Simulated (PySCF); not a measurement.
# C2H8AsB (SMILES C=C[BH2-][AsH3+]) at 6 levels

Aim: a comparison of 6 runs (HF/3-21G, HF/def2-SVP, B3LYP/6-31G*, B3LYP/cc-pVDZ, B3LYP/6-31G**, CCSD/6-31G**) of C2H8AsB. Input form: a Python script.

Program for the calculation: PySCF 2.14.0.

**1. The structure to begin with**

C2H8AsB has 12 atoms, charge 0, and is taken as a singlet. SMILES: `C=C[BH2-][AsH3+]`. The shape comes from GFN2-xTB, which is rough for such elements, and wasn't checked as a minimum. This is one conformer, not always the lowest.

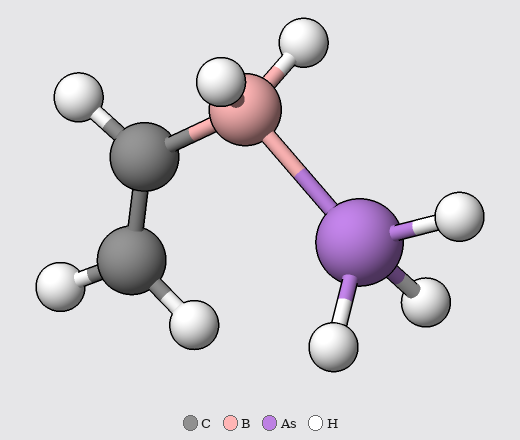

Viewed from a chosen angle; carbon grey, boron pink, arsenic purple, hydrogen white.

**2. Energy and forces at HF/3-21G (run 1)**

Input file run.py:

```python
import pyscf.grad
from pyscf import gto

molecule = gto.M(
    atom='''
C     -2.596673     1.413477    -1.765987
C     -0.356950     2.417054    -1.277644
B      1.907697     1.167567     0.243057
As     0.749465    -2.467359     1.479013
H     -4.059491     2.377030    -2.812460
H     -3.078099    -0.486038    -1.115921
H     -0.022507     4.312544    -1.994360
H      2.418831     2.170388     2.199036
H      3.734099     0.672440    -0.987420
H      0.116067    -4.637596    -0.193810
H     -1.390347    -2.987411     3.228181
H      2.577927    -3.952079     2.998334
''',
    basis='3-21g',
    unit='bohr',
    max_memory=1860,
    spin=0,
    charge=0,
    verbose=4,
)

myscf = molecule.RHF()
myscf.conv_tol = 1e-10
myscf.kernel()
if not myscf.converged:
    myscf = myscf.newton().run(myscf.mo_coeff, myscf.mo_occ)

etot = myscf.e_tot
print('Final energy', etot)
grad = myscf.Gradients().kernel()
myscf.analyze()
```

Run with:

```bash
$ OMP_NUM_THREADS=1 python run.py
```

The program printed:

```text
PySCF version 2.14.0

[... 66 lines left out ...]
converged SCF energy = -2327.83391175405
[... 22 lines left out ...]
MO #2   energy= -56.0258848765838  occ= 2
[... 8 lines left out ...]
MO #11  energy= -5.85279514267846  occ= 2
[... 8 lines left out ...]
MO #20  energy= -0.776008318824204 occ= 2
[... 8 lines left out ...]
MO #29  energy= -0.341883799574356 occ= 2
[... 8 lines left out ...]
MO #38  energy= 0.394242860286259  occ= 0
[... 8 lines left out ...]
MO #47  energy= 0.751327119872946  occ= 0
[... 8 lines left out ...]
MO #56  energy= 1.25672311903546   occ= 0
[... 8 lines left out ...]
MO #65  energy= 2.14546998471994   occ= 0
[... 80 lines left out ...]
Dipole moment(X, Y, Z, Debye): -0.68746, -3.07885,  1.18160
```

Run time: 4.2 s. Hardware: 1 thread of Intel Xeon at 2.70GHz, shared host; peak memory 0.14 GiB.

**3. Energy and gradient at HF/def2-SVP (run 2)**

Input file job.py:

```python
from pyscf import gto, scf

mol = gto.M(
    atom='''
C   -1.374100   0.747980  -0.934520
C   -0.188890   1.279050  -0.676100
B    1.009510   0.617850   0.128620
As   0.396600  -1.305670   0.782660
H   -2.148190   1.257870  -1.488290
H   -1.628860  -0.257200  -0.590520
H   -0.011910   2.282100  -1.055370
H    1.279990   1.148520   1.163680
H    1.976000   0.355840  -0.522520
H    0.061420  -2.454110  -0.102560
H   -0.735740  -1.580870   1.708280
H    1.364180  -2.091350   1.586650
''',
    charge=0,
    max_memory=1860,
    basis='def2-svp',
    verbose=4,
)

calc0 = scf.RHF(mol)
calc0.conv_tol = 1e-10
calc0.kernel()
if not calc0.converged:
    calc0 = calc0.newton().run(calc0.mo_coeff, calc0.mo_occ)

etot = calc0.e_tot
print('Final energy', etot)
grad = calc0.nuc_grad_method().kernel()
calc0.analyze()
```

Run with:

```bash
$ OMP_NUM_THREADS=1 python job.py
```

The program printed:

```text
PySCF version 2.14.0

[... 69 lines left out ...]
Final energy -2338.8546193175557
[... 28 lines left out ...]
MO #9   energy= -7.55868679963294  occ= 2
[... 14 lines left out ...]
MO #24  energy= -0.54887752739957  occ= 2
[... 14 lines left out ...]
MO #39  energy= 0.316899526791777  occ= 0
[... 14 lines left out ...]
MO #54  energy= 0.732593928671451  occ= 0
[... 14 lines left out ...]
MO #69  energy= 1.22545431591921   occ= 0
[... 14 lines left out ...]
MO #84  energy= 1.96086136915898   occ= 0
[... 14 lines left out ...]
MO #99  energy= 2.52394289115848   occ= 0
[... 14 lines left out ...]
MO #114 energy= 3.64559009248399   occ= 0
[... 129 lines left out ...]
Dipole moment(X, Y, Z, Debye): -0.67811, -3.16777,  1.22610
```

It took 17 s on 1 thread of Intel Xeon at 2.70GHz, shared host; peak memory 0.28 GiB.

**4. Energy and gradient at B3LYP/6-31G(d) (spherical functions) (run 3)**

Input file start.xyz:

```xyz
12
C2H8AsB
C     -1.374100     0.747980    -0.934520
C     -0.188890     1.279050    -0.676100
B      1.009510     0.617850     0.128620
As     0.396600    -1.305670     0.782660
H     -2.148190     1.257870    -1.488290
H     -1.628860    -0.257200    -0.590520
H     -0.011910     2.282100    -1.055370
H      1.279990     1.148520     1.163680
H      1.976000     0.355840    -0.522520
H      0.061420    -2.454110    -0.102560
H     -0.735740    -1.580870     1.708280
H      1.364180    -2.091350     1.586650
```

Input file calc.py:

```python
# C=C[BH2-][AsH3+]
import pyscf.grad
from pyscf import gto, dft

mol = gto.Mole()
mol.atom = 'start.xyz'
mol.basis = '6-31g*'
mol.max_memory = 1860
mol.verbose = 3
mol.build()

myscf = dft.RKS(mol, xc='b3lyp')
myscf.conv_tol = 1e-10
myscf.grids.level = 5
myscf.kernel()
if not myscf.converged:
    myscf = myscf.newton().run(myscf.mo_coeff, myscf.mo_occ)

e_final = myscf.e_tot
print('Final energy', e_final)
grad = myscf.Gradients().kernel()
dip = myscf.dip_moment()
pop, q = myscf.mulliken_pop()
```

Run with:

```bash
$ OMP_NUM_THREADS=1 python calc.py
```

The program printed:

```text
converged SCF energy = -2341.43759965089
Final energy -2341.437599650885
[... 8 lines left out ...]
Dipole moment(X, Y, Z, Debye): -0.62941, -3.01071,  1.17145
[... 103 lines left out ...]
charge of   11H =      0.08405
```

Wall time 52 s (1 thread of Intel Xeon at 2.70GHz, shared host); peak memory 0.89 GiB.

Runs 4 to 5 aren't shown in full; the table further down has their settings and results.

**5. A single-point energy at CCSD/6-31G(d,p) (spherical functions) (run 6)**

Input file run.py:

```python
from pyscf import gto, cc

molecule = gto.M(
    atom='''
C       -1.374100       0.747980      -0.934520
C       -0.188890       1.279050      -0.676100
B        1.009510       0.617850       0.128620
As       0.396600      -1.305670       0.782660
H       -2.148190       1.257870      -1.488290
H       -1.628860      -0.257200      -0.590520
H       -0.011910       2.282100      -1.055370
H        1.279990       1.148520       1.163680
H        1.976000       0.355840      -0.522520
H        0.061420      -2.454110      -0.102560
H       -0.735740      -1.580870       1.708280
H        1.364180      -2.091350       1.586650
''',
    basis='6-31g**',
    verbose=3,
    max_memory=1860,
)

mf = molecule.RHF()
mf.conv_tol = 1e-10
mf.kernel()
if not mf.converged:
    mf = mf.newton().run(mf.mo_coeff, mf.mo_occ)

mycc = cc.CCSD(mf, frozen=12)
mycc.kernel()
energy = mycc.e_tot
print('E(%s) = %.9f' % ('CCSD', energy))
mf.analyze()
```

Run with:

```bash
$ OMP_NUM_THREADS=1 python run.py
```

The program printed:

```text
converged SCF energy = -2338.91507628702
[... 4 lines left out ...]
MO #2   energy= -56.3835468879411  occ= 2
[... 13 lines left out ...]
MO #16  energy= -2.15170442316074  occ= 2
[... 13 lines left out ...]
MO #30  energy= 0.148136856575412  occ= 0
[... 13 lines left out ...]
MO #44  energy= 0.521590746102397  occ= 0
[... 13 lines left out ...]
MO #58  energy= 0.995565164915908  occ= 0
[... 13 lines left out ...]
MO #72  energy= 1.69879872862531   occ= 0
[... 13 lines left out ...]
MO #86  energy= 2.48858339817512   occ= 0
[... 13 lines left out ...]
MO #100 energy= 2.99980253679149   occ= 0
[... 13 lines left out ...]
MO #114 energy= 4.51422191027103   occ= 0
[... 13 lines left out ...]
Dipole moment(X, Y, Z, Debye): -0.67429, -3.19514,  1.24050
```

Run time: 55 s. Hardware: 1 thread of Intel Xeon at 2.70GHz, shared host; peak memory 1 GiB.

**6. The series**

```
run                                level  integration grid      task   energy (Eh)  dipole moment (D) of the reference  HOMO energy (eV)  LUMO energy (eV)  wall time
  1                             HF/3-21G                 –  gradient  -2327.833912                                3.37             -9.30              3.98      4.2 s
  2                          HF/def2-SVP                 –  gradient  -2338.854619                                3.46             -9.38              3.75       17 s
  3   B3LYP/6-31G* (spherical functions)                 5  gradient  -2341.437600                                3.29             -6.37              0.34       52 s
  4                        B3LYP/cc-pVDZ                 5  gradient  -2341.707860                                3.28             -6.56              0.01       68 s
  5  B3LYP/6-31G** (spherical functions)                 5  gradient  -2341.449060                                3.31             -6.38              0.33       73 s
  6   CCSD/6-31G** (spherical functions)                 –    energy  -2339.607314                                3.49             -9.20              4.03       55 s
```

**7. What came out**

| quantity | value |
| --- | --- |
| run 6: total energy | -2339.60731 Eh |
| run 6: dipole moment (Hartree–Fock density) | 3.49 D |
| run 6: HOMO energy (Hartree–Fock orbitals) | -9.20 eV |
| run 6: LUMO energy (Hartree–Fock orbitals) | 4.03 eV |
| run 6: HOMO–LUMO gap (Hartree–Fock orbitals) | 13.23 eV |
| run 6: correlation energy (12 core orbitals frozen) | -692.2 mEh |
| run 6: T1 diagnostic | 0.010 |

In words: Over runs 1, 2, 3, 4, 5 the dipole moment (its size) runs from 3.28 D (B3LYP/cc-pVDZ) to 3.46 D (HF/def2-SVP). The two ends differ in method and basis. Over runs 1, 2, 3, 4, 5 the HOMO–LUMO gap runs from 6.57 eV (B3LYP/cc-pVDZ) to 13.29 eV (HF/3-21G). All runs together took 4.5 min, the longest 73 s.
